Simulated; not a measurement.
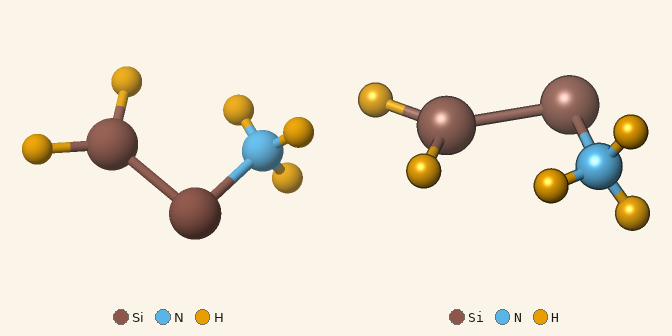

Both panels show the same species.

The geometry was computed by an optimisation with PBE0-D4/def2-TZVP. No frequency run is at hand to confirm it as a minimum.

> What is the molecular formula?

H5NSi2, 8 atoms: 5 hydrogen, 1 nitrogen and 2 silicon.

> How many bonds of each kind are drawn?

3 N–H, 2 Si–H, 1 N–Si, 1 Si–Si. Sticks follow a distance rule.

> What is the point group of this geometry?

Cs.

> How many sets of symmetry-equivalent atoms are there?

7: 1 Si, 1 N, 1 Si, 1 H, 1 H, 2 H, 1 H.

The parts below concern this one geometry. Atoms keep their numbers from picture to picture.

## Dipole moment

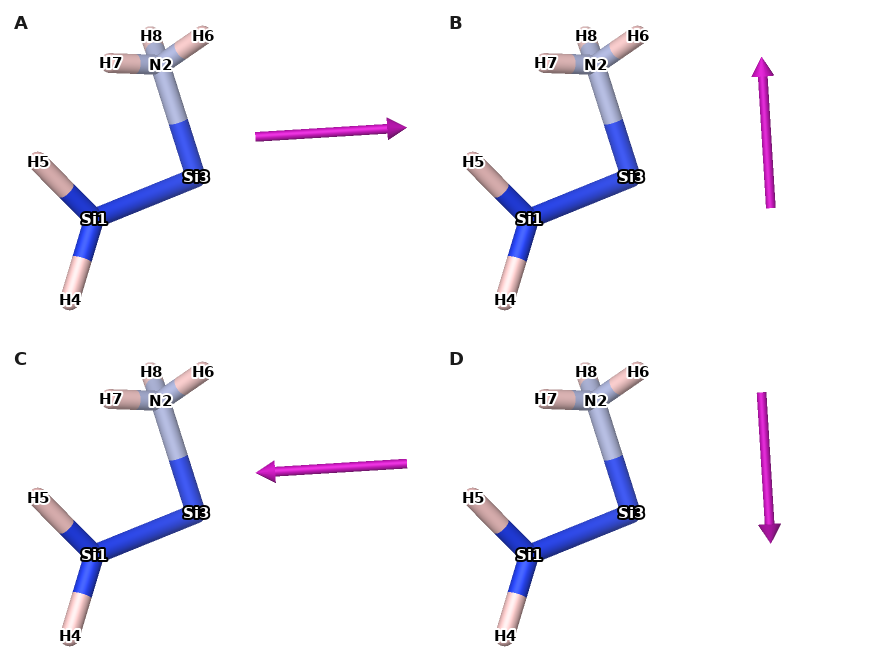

The same molecule four times, each with an arrow. No frequency run is at hand to confirm it as a minimum. Level of theory: RKS PBE0-D4/def2-TZVP.

> Which arrow points along the dipole moment, from the negative to the positive end?

B. The dipole moment is 5.25 D; it points from the side of H4 to the side of H6, H8 (the outermost atoms at the two ends).

## Electronic properties

No frequency run is at hand to confirm it as a minimum. Properties computed with RKS PBE0-D4/def2-TZVPP.

Predict the main results.

- HOMO energy (Kohn–Sham orbital): −5.06 eV
- LUMO energy (Kohn–Sham orbital): −0.97 eV
- HOMO–LUMO gap: 4.09 eV
- dispersion correction: −14.8 kJ/mol

## Charges

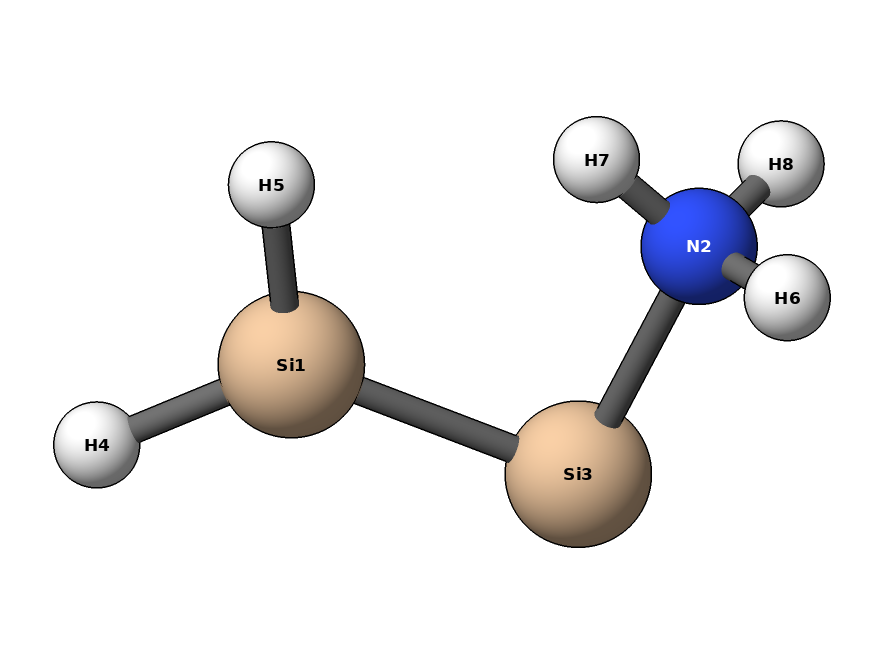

The questions are on Mulliken charges. No frequency run is at hand to confirm it as a minimum. Level of theory: RKS PBE0-D4/def2-TZVP.

Give the Mulliken charges atom by atom.

```csv
atom,value (e)
Si1,−0.15
N2,−0.48
Si3,−0.16
H4,−0.01
H5,−0.05
H6,0.29
H7,0.28
H8,0.29
```

Mulliken values depend strongly on the basis set and can even reverse the polarity of a bond.

Wall times with 8 atoms in the input: PBE0-D4/def2-TZVPP, 2.3 s; PBE0-D4/def2-TZVP, 13 s. They ran on 2 threads of Arm Neoverse V2. Launch command: `dft run in.yaml --threads 2 --pin off --events-out ev --progress --plain --max-ram 4352MiB`. Each time covers all that its run computed. The hosts were shared, and the program was a development build.
